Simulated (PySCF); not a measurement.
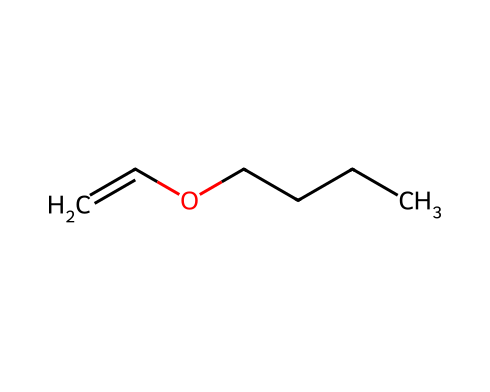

A structural formula.

Transcribe the drawing into SMILES.

Answer. C=COCCCC

Give the formula, hydrogens included.

Answer. C6H12O.

The parts below concern this one geometry. Atoms keep their numbers from picture to picture. Computed geometry: PBE0-D3(BJ)/def2-SVP optimisation. No frequency run is at hand to confirm it as a minimum.

Shape

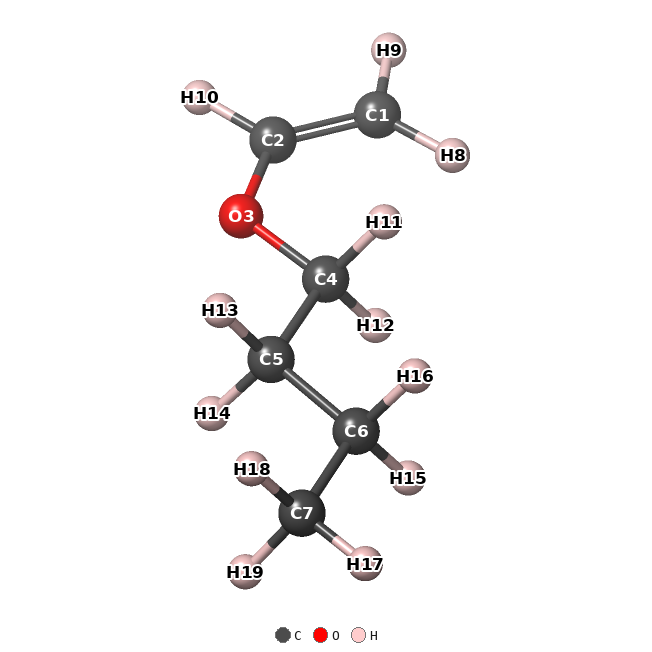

No frequency run is at hand to confirm it as a minimum.

What is the geometry at C1?

Answer. C1 has 3 neighbours (C2 at 1.34, H8 at 1.09, H9 at 1.09 Å); the arrangement is trigonal planar.

What is the geometry at C5?

Answer. C5 has 4 neighbours (C4 at 1.51, C6 at 1.52, H13 at 1.10, H14 at 1.10 Å); the arrangement is tetrahedral.

How are the neighbours of atom 4 arranged?

Answer. C4 has 4 neighbours (O3 at 1.41, C5 at 1.51, H11 at 1.11, H12 at 1.11 Å); the arrangement is tetrahedral.

How are the neighbours of atom 2 arranged?

Answer. C2 has 3 neighbours (C1 at 1.34, O3 at 1.34, H10 at 1.09 Å); the arrangement is trigonal planar.

What is the dihedral angle C1–C2–O3–C4?

Answer. 0° in size, that is syn (eclipsed).

Quadrupole coupling

No frequency run is at hand to confirm it as a minimum. Electric field gradients from the ground-state density, B3LYP/pcJ-1 (PySCF 2.14.0), non-relativistic apart from any core potentials.

Give the largest field-gradient component, the quadrupole coupling constant and the asymmetry for 17O at O3 (Q = −25.6 mb).

```json
{"atom": "O3", "V_zz (a.u.)": "1.792", "e²qQ/h (MHz)": "−10.78", "η": "0.60"}
```

Electronic properties

No frequency run is at hand to confirm it as a minimum. Level of theory: PBE0/pcSseg-1, gas phase (PySCF 2.14.0).

Predict the main results.

- dipole moment: 1.09 D
- HOMO energy (Kohn–Sham orbital): −6.63 eV
- LUMO energy (Kohn–Sham orbital): 1.03 eV
- HOMO–LUMO gap: 7.66 eV

NMR shielding

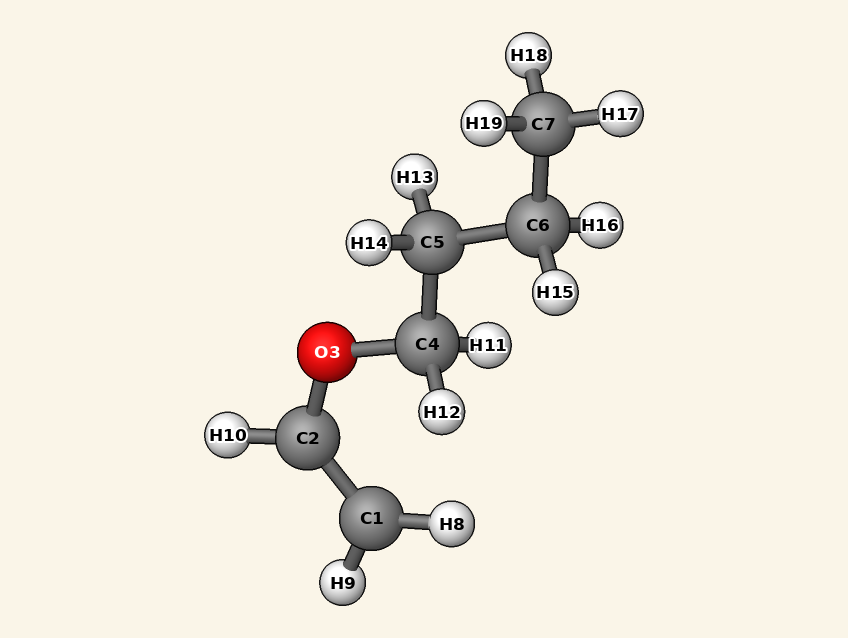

No frequency run is at hand to confirm it as a minimum. Method: GIAO PBE0/pcSseg-1 NMR shielding, non-relativistic, gas phase (PySCF 2.14.0). Principal shieldings σ11 ≤ σ22 ≤ σ33, span Ω = σ33 − σ11, skew κ = 3(σiso − σ22)/Ω.

Give the shielding tensors of the O atoms.

```csv
atom,σ11,σ22,σ33,σiso,Ω,κ
O3,76.8,217.6,275.7,190.0,199.0,−0.42
```

Shieldings and span in ppm.

Wall times with 19 atoms in the input: PBE0/pcSseg-1 NMR shielding, 21 s; B3LYP/pcJ-1 indirect spin-spin coupling, 58 s; PBE0-D3(BJ)/def2-SVP geometry optimisation, 63 s. They ran on one thread (processor not recorded). The times give a sense of scale, and aren't a controlled comparison.
